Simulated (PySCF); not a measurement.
**Fe: excitation energy in ANO-RCC-VTZP**

Aim: the excitation energy of iron from differences of total energies, at each level of theory, and how far each lands from the tabulated value where there is one.

Program: PySCF 2.14.0. Level of theory: unrestricted determinants in a Gaussian basis, no spin-orbit coupling in the energies. These are calculated values, not measurements, unless marked.

## Step 1: The system

- Element: iron (Z = 26)
- Basis: ANO-RCC-VTZP (6s5p3d2f1g, 59 functions)
- Hamiltonian: the spin-free X2C one-electron Hamiltonian (Gaussian nucleus)
- State 1: Fe: [Ar] 3d5 4s2 5s1, high-spin 7S determinant (an excited configuration)
- Needed too, but not shown: Fe [Ar] 3d6 4s2 (5D)
- Methods: UHF, LDA, PBE, PBE0, r2SCAN, LC-wPBE, B97-3, wB97X, MP2
- Core shells frozen in the correlated runs: valence: [Ar]; valence and next inner shell: [Ne] (for Fe)

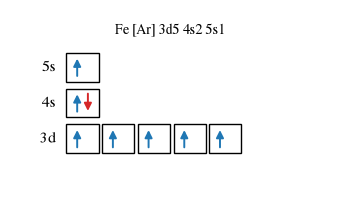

The shells outside the core, filled by Hund's rule for the drawing.

The runs were made by one driver on top of PySCF. The scripts below give each run's settings (the driver also hands on starting orbitals that pick excited configurations), and the logs come from the driver's own runs. The driver starts from symmetry-adapted Hartree-Fock orbitals, holds the occupation by maximum overlap and uses a logarithmic radial grid for functionals, so a plain start would take other cycles.

The integrals over 59 functions and the set-up took 6.3 s of CPU time.

## Step 2: Fe [Ar] 3d5 4s2 5s1, method by method

#### UHF

The input, input.py:

```python
from pyscf import gto, scf, dft, mp, cc
import basis_set_exchange as bse
mol = gto.M(atom="Fe 0 0 0", charge=0, spin=6, symmetry="D2h",
            basis=gto.basis.parse(bse.get_basis("ANO-RCC-VTZP", elements=["Fe"], fmt="nwchem")),
            nucmod="G")
mf = scf.UHF(mol).sfx2c1e()
mf.irrep_nelec = {'Ag': (7, 4), 'B1g': (1, 0), 'B2g': (1, 0), 'B3g': (1, 0), 'B1u': (2, 2), 'B2u': (2, 2), 'B3u': (2, 2)}
mf.kernel()
```

Standard output:

```text
damping factor = 0
level_shift factor = 0
DIIS = <class 'pyscf.scf.diis.CDIIS'>
diis_start_cycle = 1
diis_space = 10
diis_damp = 0
SCF conv_tol = 1e-09
SCF conv_tol_grad = None
number electrons alpha = 16  beta = 10
cycle= 1 E= -1271.11512274581  delta_E= -7.28e-12  |g|= 1.3e-06  |ddm|= 4.41e-06
converged SCF energy = -1271.11512274581  <S^2> = 12.004839  2S+1 = 7.0013824
```

It used 0.33 s of CPU time after the integrals (shared host).

The occupied shells:

| shell | electrons | mean orbital energy (eV) | spread (eV) | rms radius (bohr) |
| --- | --- | --- | --- | --- |
| 1s α | 1 | -7186.8 | 0 | 0.0675 |
| 1s β | 1 | -7186.7 | 0 | 0.0675 |
| 2s α | 1 | -897.55 | 0 | 0.288 |
| 2s β | 1 | -893.05 | 0 | 0.288 |
| 2p α | 3 | -763.19 | 0 | 0.260 |
| 2p β | 3 | -758.75 | 0 | 0.260 |
| 3s α | 1 | -133.74 | 0 | 0.867 |
| 3s β | 1 | -121.29 | 0 | 0.867 |
| 3p α | 3 | -93.972 | 0 | 0.924 |
| 3p β | 3 | -78.924 | 0 | 0.924 |
| 3d α | 5 | -30.853 | 0 | 1.12 |
| 4s α | 1 | -13.328 | 0 | 2.91 |
| 4s β | 1 | -11.949 | 0 | 2.91 |
| 5s α | 1 | -2.483 | 0 | 8.69 |

⟨S²⟩ = 12.005, ⟨L²⟩ = 0.00.

Spin-orbit constants on these orbitals (cm⁻¹; bare nucleus, screened nucleus, mean field): 3d 851.8, 524.2, n/a.

#### LDA

Changes to input.py:

```diff
@@ -5,3 +5,3 @@
             nucmod="G")
-mf = scf.UHF(mol).sfx2c1e()
+mf = dft.UKS(mol, xc="LDA,VWN").sfx2c1e()
 mf.irrep_nelec = {'Ag': (7, 4), 'B1g': (1, 0), 'B2g': (1, 0), 'B3g': (1, 0), 'B1u': (2, 2), 'B2u': (2, 2), 'B3u': (2, 2)}
```

Standard output:

```text
damping factor = 0
level_shift factor = 0
DIIS = <class 'pyscf.scf.diis.CDIIS'>
diis_start_cycle = 1
diis_space = 10
diis_damp = 0
SCF conv_tol = 1e-09
SCF conv_tol_grad = None
number electrons alpha = 16  beta = 10
XC functionals = LDA,VWN
    P. A. M. Dirac.,  Math. Proc. Cambridge Philos. Soc. 26, 376 (1930)
    F. Bloch.,  Z. Phys. 57, 545 (1929)
    S. H. Vosko, L. Wilk, and M. Nusair.,  Can. J. Phys. 58, 1200 (1980)
cycle= 1 E= -1269.73106129416  delta_E= -0.0118  |g|= 0.0679  |ddm|= 0.237
cycle= 2 E= -1269.73081386249  delta_E= 0.000247  |g|= 0.0758  |ddm|= 0.0468
cycle= 3 E= -1269.73188607083  delta_E= -0.00107  |g|= 0.000929  |ddm|= 0.0261
cycle= 4 E= -1269.73188627237  delta_E= -2.02e-07  |g|= 6.54e-05  |ddm|= 0.000683
cycle= 5 E= -1269.73188627372  delta_E= -1.35e-09  |g|= 7.08e-06  |ddm|= 5.17e-05
cycle= 6 E= -1269.73188627373  delta_E= -1.21e-11  |g|= 3.8e-08  |ddm|= 4.58e-06
converged SCF energy = -1269.73188627373  <S^2> = 12.001883  2S+1 = 7.0005379
```

CPU time 0.48 s on a shared host, the integrals not counted.

#### PBE

Changes to input.py:

```diff
@@ -5,3 +5,3 @@
             nucmod="G")
-mf = dft.UKS(mol, xc="LDA,VWN").sfx2c1e()
+mf = dft.UKS(mol, xc="PBE").sfx2c1e()
 mf.irrep_nelec = {'Ag': (7, 4), 'B1g': (1, 0), 'B2g': (1, 0), 'B3g': (1, 0), 'B1u': (2, 2), 'B2u': (2, 2), 'B3u': (2, 2)}
```

Standard output:

```text
damping factor = 0
level_shift factor = 0
DIIS = <class 'pyscf.scf.diis.CDIIS'>
diis_start_cycle = 1
diis_space = 10
diis_damp = 0
SCF conv_tol = 1e-09
SCF conv_tol_grad = None
number electrons alpha = 16  beta = 10
XC functionals = PBE
    J. P. Perdew, K. Burke, and M. Ernzerhof.,  Phys. Rev. Lett. 77, 3865 (1996)
    J. P. Perdew, K. Burke, and M. Ernzerhof.,  Phys. Rev. Lett. 78, 1396 (1997)
    J. P. Perdew, K. Burke, and M. Ernzerhof.,  Phys. Rev. Lett. 77, 3865 (1996)
    J. P. Perdew, K. Burke, and M. Ernzerhof.,  Phys. Rev. Lett. 78, 1396 (1997)
cycle= 1 E= -1272.04544240061  delta_E= -0.00879  |g|= 0.0539  |ddm|= 0.188
cycle= 2 E= -1272.0453440529  delta_E= 9.83e-05  |g|= 0.0594  |ddm|= 0.0474
cycle= 3 E= -1272.04601278597  delta_E= -0.000669  |g|= 0.000489  |ddm|= 0.0203
cycle= 4 E= -1272.04601338783  delta_E= -6.02e-07  |g|= 3.21e-05  |ddm|= 0.00313
cycle= 5 E= -1272.04601339669  delta_E= -8.86e-09  |g|= 1.19e-05  |ddm|= 0.00041
cycle= 6 E= -1272.0460133968  delta_E= -1.06e-10  |g|= 1.03e-06  |ddm|= 3.71e-05
converged SCF energy = -1272.0460133968  <S^2> = 12.002276  2S+1 = 7.0006502
```

CPU time 0.79 s on a shared host, the integrals not counted.

#### PBE0

Changes to input.py:

```diff
@@ -5,3 +5,3 @@
             nucmod="G")
-mf = dft.UKS(mol, xc="PBE").sfx2c1e()
+mf = dft.UKS(mol, xc="PBE0").sfx2c1e()
 mf.irrep_nelec = {'Ag': (7, 4), 'B1g': (1, 0), 'B2g': (1, 0), 'B3g': (1, 0), 'B1u': (2, 2), 'B2u': (2, 2), 'B3u': (2, 2)}
```

Standard output:

```text
damping factor = 0
level_shift factor = 0
DIIS = <class 'pyscf.scf.diis.CDIIS'>
diis_start_cycle = 1
diis_space = 10
diis_damp = 0
SCF conv_tol = 1e-09
SCF conv_tol_grad = None
number electrons alpha = 16  beta = 10
XC functionals = PBE0
    C. Adamo and V. Barone.,  J. Chem. Phys. 110, 6158 (1999)
    M. Ernzerhof and G. E. Scuseria.,  J. Chem. Phys. 110, 5029 (1999)
cycle= 1 E= -1272.07902213413  delta_E= -0.00488  |g|= 0.0241  |ddm|= 0.121
cycle= 2 E= -1272.0791187945  delta_E= -9.67e-05  |g|= 0.0183  |ddm|= 0.0304
cycle= 3 E= -1272.07918340205  delta_E= -6.46e-05  |g|= 0.00164  |ddm|= 0.00721
cycle= 4 E= -1272.07918633807  delta_E= -2.94e-06  |g|= 0.000176  |ddm|= 0.00601
cycle= 5 E= -1272.07918651158  delta_E= -1.74e-07  |g|= 2.43e-05  |ddm|= 0.00166
cycle= 6 E= -1272.07918651609  delta_E= -4.5e-09  |g|= 7.19e-07  |ddm|= 0.00031
cycle= 7 E= -1272.07918651609  delta_E= -1.82e-12  |g|= 2.08e-08  |ddm|= 7.01e-06
converged SCF energy = -1272.07918651609  <S^2> = 12.00265  2S+1 = 7.0007572
```

CPU time 1 s on a shared host, the integrals not counted.

#### r2SCAN

Changes to input.py:

```diff
@@ -5,3 +5,3 @@
             nucmod="G")
-mf = dft.UKS(mol, xc="PBE0").sfx2c1e()
+mf = dft.UKS(mol, xc="R2SCAN").sfx2c1e()
 mf.irrep_nelec = {'Ag': (7, 4), 'B1g': (1, 0), 'B2g': (1, 0), 'B3g': (1, 0), 'B1u': (2, 2), 'B2u': (2, 2), 'B3u': (2, 2)}
```

Standard output:

```text
damping factor = 0
level_shift factor = 0
DIIS = <class 'pyscf.scf.diis.CDIIS'>
diis_start_cycle = 1
diis_space = 10
diis_damp = 0
SCF conv_tol = 1e-09
SCF conv_tol_grad = None
number electrons alpha = 16  beta = 10
XC functionals = R2SCAN
    J. W. Furness, A. D. Kaplan, J. Ning, J. P. Perdew, and J. Sun.,  J. Phys. Chem. Lett. 11, 8208-8215 (2020)
    J. W. Furness, A. D. Kaplan, J. Ning, J. P. Perdew, and J. Sun.,  J. Phys. Chem. Lett. 11, 9248-9248 (2020)
    J. W. Furness, A. D. Kaplan, J. Ning, J. P. Perdew, and J. Sun.,  J. Phys. Chem. Lett. 11, 8208-8215 (2020)
    J. W. Furness, A. D. Kaplan, J. Ning, J. P. Perdew, and J. Sun.,  J. Phys. Chem. Lett. 11, 9248-9248 (2020)
cycle= 1 E= -1272.25863204257  delta_E= -0.00578  |g|= 0.0427  |ddm|= 0.182
cycle= 2 E= -1272.25862988149  delta_E= 2.16e-06  |g|= 0.0418  |ddm|= 0.0292
cycle= 3 E= -1272.25895915228  delta_E= -0.000329  |g|= 0.000899  |ddm|= 0.0147
cycle= 4 E= -1272.2589593591  delta_E= -2.07e-07  |g|= 6.48e-05  |ddm|= 0.000636
cycle= 5 E= -1272.25895936314  delta_E= -4.03e-09  |g|= 1.2e-05  |ddm|= 0.000127
cycle= 6 E= -1272.25895936341  delta_E= -2.76e-10  |g|= 1.22e-06  |ddm|= 4.01e-05
converged SCF energy = -1272.25895936341  <S^2> = 12.006202  2S+1 = 7.0017718
```

CPU time 1.7 s on a shared host, the integrals not counted.

#### LC-wPBE

Changes to input.py:

```diff
@@ -5,3 +5,3 @@
             nucmod="G")
-mf = dft.UKS(mol, xc="R2SCAN").sfx2c1e()
+mf = dft.UKS(mol, xc="LC_WPBE").sfx2c1e()
 mf.irrep_nelec = {'Ag': (7, 4), 'B1g': (1, 0), 'B2g': (1, 0), 'B3g': (1, 0), 'B1u': (2, 2), 'B2u': (2, 2), 'B3u': (2, 2)}
```

Standard output:

```text
damping factor = 0
level_shift factor = 0
DIIS = <class 'pyscf.scf.diis.CDIIS'>
diis_start_cycle = 1
diis_space = 10
diis_damp = 0
SCF conv_tol = 1e-09
SCF conv_tol_grad = None
number electrons alpha = 16  beta = 10
XC functionals = LC_WPBE
    O. A. Vydrov and G. E. Scuseria.,  J. Chem. Phys. 125, 234109 (2006)
cycle= 1 E= -1272.09042461294  delta_E= -0.00696  |g|= 0.0332  |ddm|= 0.0935
cycle= 2 E= -1272.09075198854  delta_E= -0.000327  |g|= 0.0183  |ddm|= 0.0302
cycle= 3 E= -1272.09082889808  delta_E= -7.69e-05  |g|= 0.00378  |ddm|= 0.0091
cycle= 4 E= -1272.09084209719  delta_E= -1.32e-05  |g|= 0.000526  |ddm|= 0.00902
cycle= 5 E= -1272.090843559  delta_E= -1.46e-06  |g|= 0.000186  |ddm|= 0.00349
cycle= 6 E= -1272.09085082546  delta_E= -7.27e-06  |g|= 4.65e-05  |ddm|= 0.00244
cycle= 7 E= -1272.0908508413  delta_E= -1.58e-08  |g|= 4.44e-06  |ddm|= 0.000536
cycle= 8 E= -1272.09085084137  delta_E= -6.66e-11  |g|= 3.95e-07  |ddm|= 2.89e-05
converged SCF energy = -1272.09085084137  <S^2> = 12.003262  2S+1 = 7.0009319
```

It used 7.9 s of CPU time after the integrals (shared host).

#### B97-3

Changes to input.py:

```diff
@@ -5,3 +5,3 @@
             nucmod="G")
-mf = dft.UKS(mol, xc="LC_WPBE").sfx2c1e()
+mf = dft.UKS(mol, xc="HYB_GGA_XC_B97_3").sfx2c1e()
 mf.irrep_nelec = {'Ag': (7, 4), 'B1g': (1, 0), 'B2g': (1, 0), 'B3g': (1, 0), 'B1u': (2, 2), 'B2u': (2, 2), 'B3u': (2, 2)}
```

Standard output:

```text
damping factor = 0
level_shift factor = 0
DIIS = <class 'pyscf.scf.diis.CDIIS'>
diis_start_cycle = 1
diis_space = 10
diis_damp = 0
SCF conv_tol = 1e-09
SCF conv_tol_grad = None
number electrons alpha = 16  beta = 10
XC functionals = HYB_GGA_XC_B97_3
    T. W. Keal and D. J. Tozer.,  J. Chem. Phys. 123, 121103 (2005)
cycle= 1 E= -1272.15981709765  delta_E= -0.00418  |g|= 0.0186  |ddm|= 0.102
cycle= 2 E= -1272.15991659147  delta_E= -9.95e-05  |g|= 0.0134  |ddm|= 0.0262
cycle= 3 E= -1272.15995260047  delta_E= -3.6e-05  |g|= 0.00147  |ddm|= 0.00551
cycle= 4 E= -1272.15995461143  delta_E= -2.01e-06  |g|= 0.000327  |ddm|= 0.00473
cycle= 5 E= -1272.15995471142  delta_E= -1e-07  |g|= 0.000107  |ddm|= 0.000637
cycle= 6 E= -1272.15995473242  delta_E= -2.1e-08  |g|= 1.93e-05  |ddm|= 0.000452
cycle= 7 E= -1272.15995473395  delta_E= -1.53e-09  |g|= 5.26e-06  |ddm|= 0.000161
cycle= 8 E= -1272.15995473398  delta_E= -3.14e-11  |g|= 1.92e-06  |ddm|= 1.88e-05
converged SCF energy = -1272.15995473398  <S^2> = 12.003102  2S+1 = 7.0008861
```

CPU time 1.1 s on a shared host, the integrals not counted.

#### wB97X

Changes to input.py:

```diff
@@ -5,3 +5,3 @@
             nucmod="G")
-mf = dft.UKS(mol, xc="HYB_GGA_XC_B97_3").sfx2c1e()
+mf = dft.UKS(mol, xc="WB97X").sfx2c1e()
 mf.irrep_nelec = {'Ag': (7, 4), 'B1g': (1, 0), 'B2g': (1, 0), 'B3g': (1, 0), 'B1u': (2, 2), 'B2u': (2, 2), 'B3u': (2, 2)}
```

Standard output:

```text
damping factor = 0
level_shift factor = 0
DIIS = <class 'pyscf.scf.diis.CDIIS'>
diis_start_cycle = 1
diis_space = 10
diis_damp = 0
SCF conv_tol = 1e-09
SCF conv_tol_grad = None
number electrons alpha = 16  beta = 10
XC functionals = WB97X
    J.-D. Chai and M. Head-Gordon.,  J. Chem. Phys. 128, 084106 (2008)
cycle= 1 E= -1272.31492540241  delta_E= -0.00568  |g|= 0.0239  |ddm|= 0.0896
cycle= 2 E= -1272.31530039137  delta_E= -0.000375  |g|= 0.0121  |ddm|= 0.0305
cycle= 3 E= -1272.31535519358  delta_E= -5.48e-05  |g|= 0.00378  |ddm|= 0.0085
cycle= 4 E= -1272.31537128357  delta_E= -1.61e-05  |g|= 0.000537  |ddm|= 0.00885
cycle= 5 E= -1272.31537183831  delta_E= -5.55e-07  |g|= 9.95e-05  |ddm|= 0.00198
cycle= 6 E= -1272.31537191782  delta_E= -7.95e-08  |g|= 4.8e-05  |ddm|= 0.000807
cycle= 7 E= -1272.31537194161  delta_E= -2.38e-08  |g|= 1.34e-05  |ddm|= 0.000578
cycle= 8 E= -1272.31537194334  delta_E= -1.73e-09  |g|= 1.1e-06  |ddm|= 0.000192
cycle= 9 E= -1272.31537194334  delta_E= -5.23e-12  |g|= 1.11e-07  |ddm|= 9.96e-06
converged SCF energy = -1272.31537194334  <S^2> = 12.002284  2S+1 = 7.0006527
```

It used 7.8 s of CPU time after the integrals (shared host).

#### MP2 (valence)

Changes to input.py:

```diff
@@ -5,4 +5,5 @@
             nucmod="G")
-mf = dft.UKS(mol, xc="WB97X").sfx2c1e()
+mf = scf.UHF(mol).sfx2c1e()
 mf.irrep_nelec = {'Ag': (7, 4), 'B1g': (1, 0), 'B2g': (1, 0), 'B3g': (1, 0), 'B1u': (2, 2), 'B2u': (2, 2), 'B3u': (2, 2)}
 mf.kernel()
+mp.UMP2(mf, frozen=9).kernel()
```

The driver printed no log here.

CPU time 0.08 s on a shared host, the integrals not counted.

With 8 electrons correlated, the MP2 correlation energy is -0.12070 hartree (-0.08050 same spin, -0.04020 opposite spin); the SCS form gives -0.07507. Largest pairs of shells: 3d-3d -0.0680, 3d-4s -0.0247, 4s-4s -0.0224, 4s-5s -0.0046, 3d-5s -0.0009.

## Step 3: Fe [Ar] 3d5 4s2 5s1, continued

#### MP2 (valence and next inner shell)

Edit input.py of step 2 so:

```diff
@@ -8,2 +8,2 @@
 mf.kernel()
-mp.UMP2(mf, frozen=9).kernel()
+mp.UMP2(mf, frozen=5).kernel()
```

No log was kept for this step.

CPU time 0.1 s on a shared host, the integrals not counted.

With 16 electrons correlated, the MP2 correlation energy is -0.42672 hartree (-0.15521 same spin, -0.27151 opposite spin); the SCS form gives -0.37755. Largest pairs of shells: 3p-3d -0.1714, 3p-3p -0.0758, 3d-3d -0.0680, 3d-4s -0.0247, 4s-4s -0.0224.

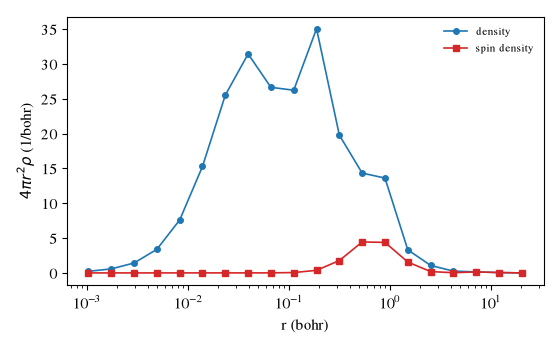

Radial density 4πr²ρ of Fe at UHF, at 20 stored radii joined by straight lines.

## Step 4: Differences of total energies

Excitation energy: Fe [Ar] 3d6 4s2 (5D) → Fe [Ar] 3d5 4s2 5s1 (7S).

| method | value (eV) |
| --- | --- |
| UHF | 6.306 |
| LDA | 9.132 |
| PBE | 9.043 |
| PBE0 | 8.576 |
| LC-wPBE | 8.933 |
| B97-3 | 8.653 |
| wB97X | 8.854 |
| MP2 (valence) | 7.873 |
| SCS-MP2 (valence) | 8.045 |
| MP2 (valence and next inner shell) | 8.121 |
| SCS-MP2 (valence and next inner shell) | 8.099 |

A first-order spin-orbit estimate (lowest level to lowest level, LS coupling) adds 0.059 eV.

The differences also use runs on Fe [Ar] 3d6 4s2 (5D), which are not shown here.

## Step 5: Results

```
                                quantity                                                   value
excitation energy, Fe → [Ar] 3d5 4s2 5s1  UHF 6.306, MP2 (valence and next inner shell) 8.121 eV
```

**Reading.** The methods span 2.826 eV, from UHF (6.306) to LDA (9.132). No reference value is at hand in this session. All values hold for this basis alone; no basis-set limit was taken.
